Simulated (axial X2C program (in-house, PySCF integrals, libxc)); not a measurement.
# DbF⁺: relativistic diatomic calculation

- system: DbF⁺, single determinant with Ω = 3/2. The distance is the PBE0 minimum at charge 1.
- method: expectation values, HF and Kohn-Sham, two-component X2C with atomic mean-field Coulomb and Gaunt terms, Db dyall-acv3z, F dyall-av3z (cores contracted) (axial X2C program (in-house, PySCF integrals, libxc))

Input:
```
{"zs": [105, 9], "q": 1, "bas": ["dyall-acv3z", "dyall-av3z"], "r0": 2.13, "levels": ["PBE0", "HF", "B3LYP"], "nst": 1, "ff": 1, "thr": -3.5, "nmax": 130, "opt": {"ecut": 60}}
```

The line is the task of a batch: nuclear charges, charge, bases, the levels to run, a first guess of the distance and further settings. This report covers the levels named above. The log is that of the reference distance, started from orbitals converged before.

Hardware: 2 threads of Intel Xeon @ 2.50GHz (Skylake/Cascade Lake), 16 GiB of memory available, shared host.

Launched within a batch (the task file carries these settings):
```bash
python <driver script> task.json out
```

The program's output:
```
two-component X2C + atomic mean field  PBE0
basis functions 285  fitting functions 1289  grid points 5078
iter        total energy     max residual
   1     -39742.885808858     1.05e-04
   2     -39742.885808859     8.56e-07
converged
one-electron -54111.22115549  Coulomb 14783.83108980  exact exchange -157.07997823  xc functional -483.78588988  nuclear repulsion 274.61420336  atomic mean-field constant -49.24407842
```

Expectation values by level of theory:

```tsv
quantity	PBE0	HF	B3LYP
effective field for an electron dipole moment (GV/cm)	−132	−983	−99.1
field gradient at the first nucleus (a.u.)	−4.66	−15.6	−4.16
field gradient at the second nucleus (a.u.)	0.425	0.315	0.394
A∥/gI, first nucleus (MHz)	1410	−2620	1370
A∥/gI, second nucleus (MHz)	8.97	10.2	8.87
```

Each column comes from one determinant, in a basis with contracted cores. The levels disagree widely: the effective field runs from −983 to −99.1 GV/cm, A∥/gI at the first nucleus runs from −2620 to 1410 MHz and the field gradient at the first nucleus runs from −15.6 to −4.16 a.u. They may not all have settled in the same state, and these values aren't reliable properties of the molecule.

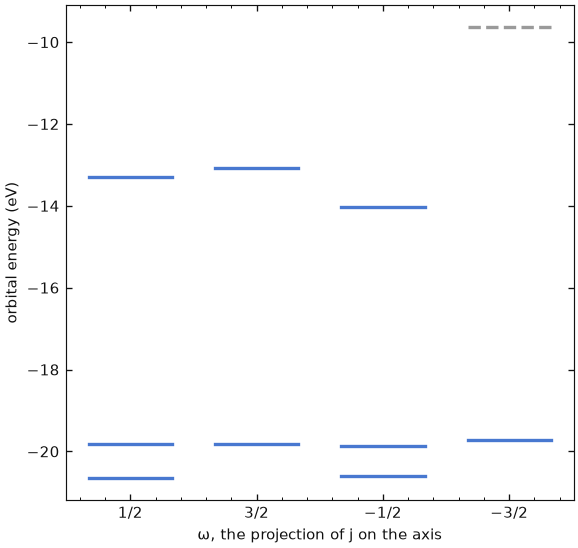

**Figure 1.** Orbital energies (PBE0) near the frontier at 1.82 Å, filled (solid) and empty (dashed). The highest filled spinor (3/2; 98 % Db d) lies at −13.08 eV, the lowest empty one (−3/2; 96 % Db d) at −9.63 eV.

Summary:

- outcome: converged; the levels of theory disagree widely
- wall time: 7.3 s (CPU time 15 s)
- peak memory: 0.59 GiB
